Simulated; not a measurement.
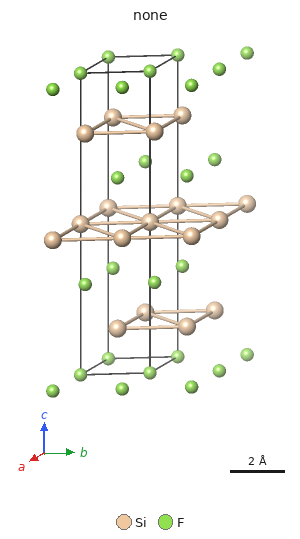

Crystalline SiF (a generated structure, set up in R-3m), relaxed (cell and atoms) with several dispersion corrections. The picture shows the result with none. The picture is a ball-and-stick view of the conventional cell (3 times the calculation's cell), repeated 2 × 2 × 1 with one cell outlined, seen slightly off an axis. Lengths and directions refer to the drawn axes.

Computed with an electronic-structure code: r2SCAN, built-in PAW. Set-up: plane-wave cutoff 500 eV; k-point mesh 12 × 12 × 12; occupations fermi-dirac; smearing width 0.05 eV; no spin polarisation; cell and atoms relaxed; force threshold 0.01 eV/Å.

```tsv
dispersion correction	volume (Å³/atom)	a (Å)	c (Å)
D3(BJ)	?	?	?
none	11.673	2.627	11.723
D4	11.543	2.615	11.698
D3(BJ)-ATM	11.537	2.614	11.695
rVV10	11.561	2.617	11.694
```

> Fill in the missing row.

With D3(BJ) the volume is the smallest of the series, below D3(BJ)-ATM (11.537). The calculation gives 11.498 Å³/atom (a = 2.611 Å, c = 11.686 Å). In order of volume: D3(BJ) < D3(BJ)-ATM < D4 < rVV10 < none; the spread is 1.5 %.

Whether another phase lies lower wasn't checked.

Timing: 5 timed runs behind this (inputs of 2 atoms) needed 21 to 32 s of wall time each (median 22 s), on 2 threads of Arm Neoverse V2. Of these: r2SCAN+D3(BJ) cell relaxation, 21 s; r2SCAN+D4 cell relaxation, 22 s; r2SCAN cell relaxation, 22 s. The times give a sense of scale, and aren't a controlled comparison. The hosts were shared, and the program was a development build.
